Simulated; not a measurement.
# 50SiO₂–25Al₂O₃–25CaO (mol %) glass: how the network is joined

A 50SiO₂–25Al₂O₃–25CaO (mol %) glass at 2.71 g/cm³. The cell comes from a melt at 4500 K, run with the pair potential of Pedone and co-workers (2006) and cooled to 300 K at 20 K/ps; the structure is a snapshot at 300 K.

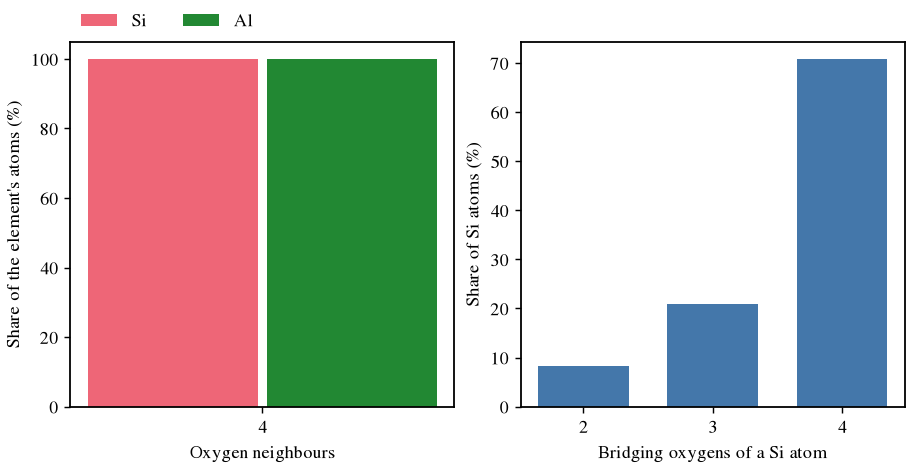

All 24 Si atoms have four oxygen neighbours. All 24 Al atoms have four oxygen neighbours. Bonds to Ca aren't counted here. An oxygen bridges where it is bound to two or more Si or Al atoms: 85 of the 96 oxygens do, 11 hang on one such atom. On average a Si atom has 3.62 bridging oxygens. Of the 106 pairs of neighbouring units (each a Si or Al atom with its oxygens), 105 share a corner and 1 an edge.

Unless a measurement is named, the values are calculated.

The run (SCF, PBE, CaAl2Si2O8, 156 atoms, k-mesh 1×1×1, cutoff 420 eV) took 18 s on 4 threads of Intel Xeon Platinum 8488C (Sapphire Rapids), shared host.
